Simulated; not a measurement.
```yaml
crystal:
  lattice:
    - [4.05247, 0.00000, 0.00000]
    - [-2.02624, 3.50954, 0.00000]
    - [0.00000, 0.00000, 25.02399]
  atoms:
    - { symbol: Sn, position: [0.33333, 0.66667, 0.26758] }
    - { symbol: Sn, position: [0.00000, 0.00000, 0.60092] }
    - { symbol: Sn, position: [0.66667, 0.33333, 0.93425] }
    - { symbol: Sn, position: [0.33333, 0.66667, 0.06575] }
    - { symbol: Sn, position: [0.00000, 0.00000, 0.39908] }
    - { symbol: Sn, position: [0.66667, 0.33333, 0.73242] }
    - { symbol: Ge, position: [0.00000, 0.00000, 0.18970] }
    - { symbol: Ge, position: [0.66667, 0.33333, 0.52303] }
    - { symbol: Ge, position: [0.33333, 0.66667, 0.85636] }
    - { symbol: Ge, position: [0.66667, 0.33333, 0.14364] }
    - { symbol: Ge, position: [0.33333, 0.66667, 0.47697] }
    - { symbol: Ge, position: [0.00000, 0.00000, 0.81030] }
    - { symbol: Ge, position: [0.00000, 0.00000, 0.00000] }
    - { symbol: Ge, position: [0.66667, 0.33333, 0.33333] }
    - { symbol: Ge, position: [0.33333, 0.66667, 0.66667] }
```

Space group R-3m; a cell that goes back to a database of computed crystals (as listed there, or changed since), not necessarily the ambient phase; a generated structure, not necessarily the stable one.

The calculation used an electronic-structure code, DFT PBE, scalar-relativistic, plane waves, PAW.

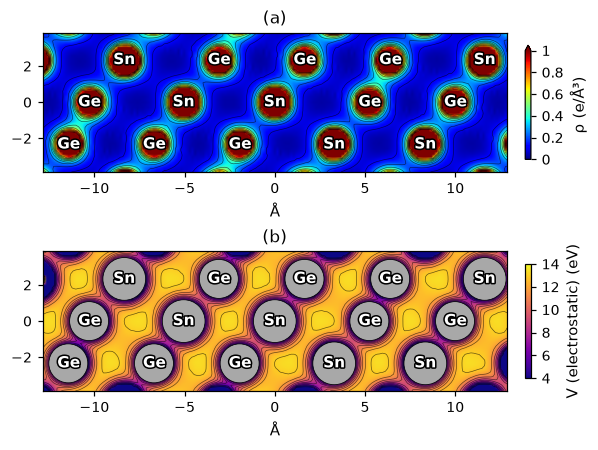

Sn2Ge3. (a) valence pseudo-density; (b) electrostatic potential energy of an electron on the (110) plane of the conventional cell. Grey discs cover the atomic cores in the potential map.

Core electrons are frozen (PAW), and the valence fields are smoothed inside the atomic spheres.

What does the map show?

Atoms in the plane: Sn and Ge.
Ge–Ge (2.61 Å): ρ is about 0.37 e/Å³ halfway.
Sn–Ge (2.86 Å): ρ at the midpoint is about 0.28 e/Å³.
Sn–Ge (3.05 Å): the density is about 0.2 e/Å³ at the midpoint.
Between the atoms the lowest density in this plane is 0.03 e/Å³.
Outside the cores the potential energy rises away from the atoms and is highest about 2.5 Å from the nearest atoms; its zero is arbitrary.

Run time: the PBE cell relaxation behind this (5 atoms in its input) took 50 s (wall time) on 3 threads of Intel Xeon 6975P-C (Granite Rapids), with a peak memory of 0.97 GiB. The command was `dft run input.yaml --threads 3 --pin off --max-ram 7680MiB --backend cpu --events-out ev --progress --plain --runs-dir out`. The host was shared, so the time is rough. The program was a development build.
